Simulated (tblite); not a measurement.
## C$_{5}$H$_{6}$ (charge +1): frequency calculation

- system: C$_{5}$H$_{6}$, charge +1, multiplicity 2, SMILES [CH]1C=CC[CH+]1
- method: GFN2-xTB harmonic vibrations, gas phase (tblite 0.8.0)

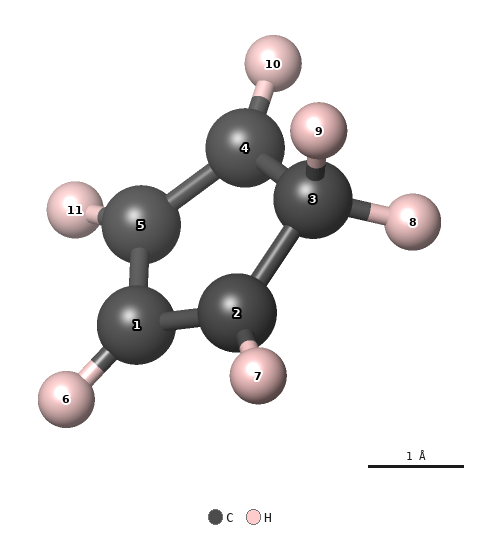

The structure (ball-and-stick view, seen at a tilt; atoms are numbered from 1 in the order of the input).

**Summary**

```tsv
quantity	value
outcome	converged
total energy	−359.6344 eV
zero-point energy	54.9150 kcal/mol
hardware	1 CPU thread, shared host
peak memory	0.42 GiB
```

**The input**
```
{"job": {"kind": "ir", "xc": "GFN2-xTB", "basis": "xTB"}, "charge": 1, "multiplicity": 2}
C     -1.080188     0.718055    -0.212506
C      0.247297     1.137877    -0.164742
C      1.126381    -0.023373     0.091053
C      0.166730    -1.145101     0.180898
C     -1.129099    -0.667942    -0.003704
H     -1.931839     1.354471    -0.382088
H      0.598074     2.149374    -0.291660
H      1.725359     0.094493     1.003313
H      1.875087    -0.170121    -0.697968
H      0.445455    -2.170725     0.362415
H     -2.024152    -1.266217     0.011534
```

The first line tells a small driver script what to run in tblite; the rest is the geometry in Å.

Run as:
```bash
OMP_NUM_THREADS=1 python <driver script> task.json out
```

**What the program printed**
```
mode    cm-1     km/mol
  1     225.3      4.24
  2     357.7      0.00
  3     607.2    102.44
  4     738.9      0.00
  5     760.6      3.68
  6     766.6      0.22
  7     815.9      2.45
  8     878.9      8.74
  9     890.5      0.00
 10     953.0     22.75
 11     987.2     50.21
 12     997.8      0.00
 13    1045.1      1.32
 14    1073.9      0.31
 15    1123.1      5.44
 16    1177.7      5.55
 17    1241.2      4.83
 18    1290.6    215.82
 19    1359.8    139.76
 20    1381.8      3.21
 21    1409.7     24.50
 22    2898.4     37.76
 23    2945.3     37.33
 24    3108.0     28.73
 25    3110.7     12.53
 26    3129.2     25.22
 27    3139.7     23.54
ZPE 229.765  H(298)-E 244.318  G(298)-E 159.014 kJ/mol  S 286.11 J/(mol K)
```

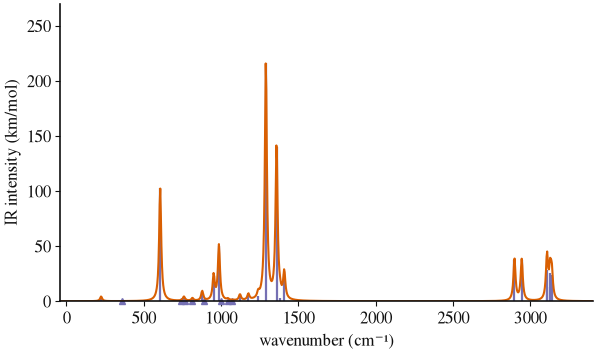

Harmonic infrared spectrum, unscaled: sticks (degenerate modes added up, dark ones marked on the axis) with a Lorentzian envelope of 16 cm⁻¹ full width, scaled to the tallest stick. 27 modes from 225 to 3140 cm⁻¹, none imaginary. The strongest line is at 1291 cm⁻¹ (216 km/mol).

Run time: the GFN2-xTB harmonic vibrations run behind this (11 atoms in its input) took 0.22 s (wall time) on one thread of AMD EPYC 7B13. The machine was shared with other jobs, which can slow a run.
